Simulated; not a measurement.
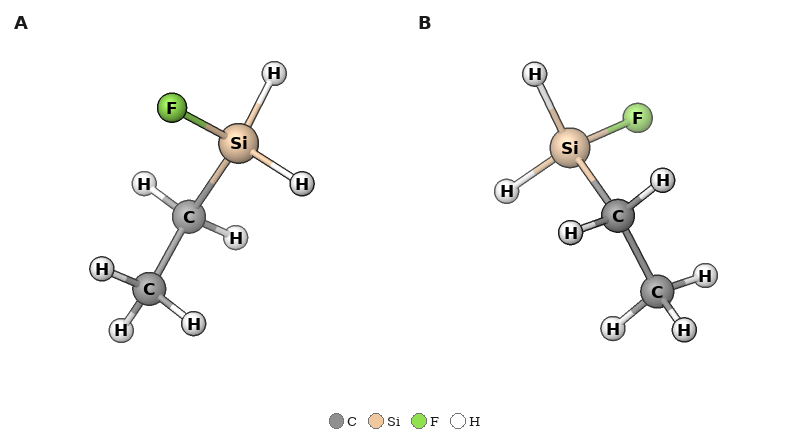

Depth is shown by fading: the farther an atom, the more it takes the colour of the background. Computed geometry: PBE0-D4/def2-TZVP optimisation.

Q: Can A be turned into B by a rotation alone?

A: Yes. They are the same structure, C2H7FSi (CC[SiH2]F), seen from two directions: a rotation takes one into the other. The geometry is chiral (C1), so its mirror image would differ.

The PBE0-D4/def2-TZVP relaxation behind this (11 atoms in its input) took 22 s on one NVIDIA H100 GPU, with 2 threads of AMD EPYC 7R13. The host and GPU were shared, so the time is rough. The program was a development build.
